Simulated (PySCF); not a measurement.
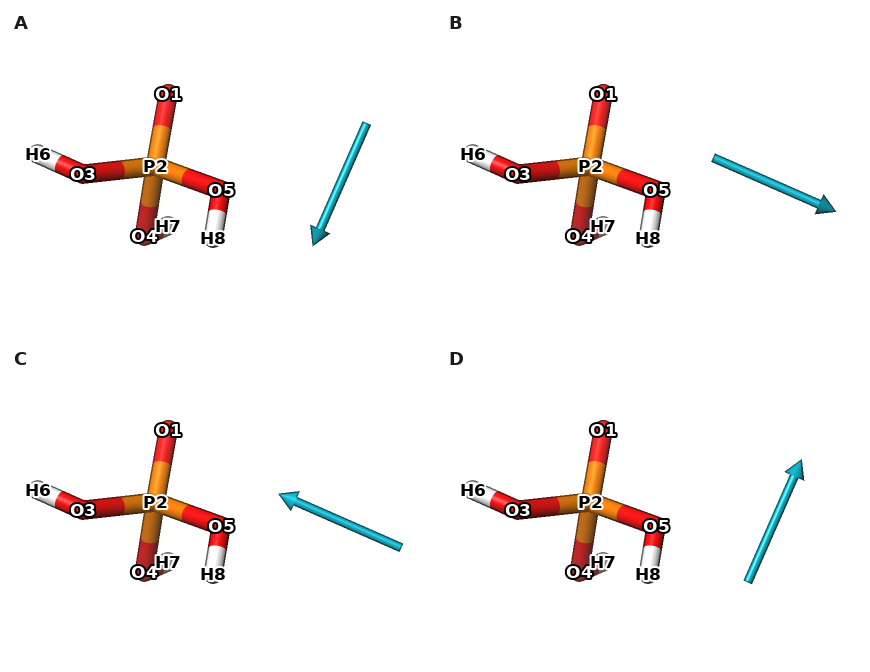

The same molecule four times, each with an arrow. The computed structure is the end point of a PBE0-D3(BJ)/def2-TZVP optimisation. No frequency run is at hand to confirm it as a minimum. Level of theory: WP04/pcSseg-2 in chloroform (IEF-PCM) (PySCF 2.14.0).

**Which arrow points along the dipole moment, from the negative to the positive end?**

A. The dipole moment is 3.82 D; it points from the side of O1 to the side of O4 (the outermost atoms at the two ends).

Time and hardware: the WP04/pcSseg-2 NMR shielding run behind this (8 atoms in its input) took 34 s of wall time on one thread of Arm Neoverse N1, with a peak memory of 0.91 GiB. The host was shared, so the time is rough.
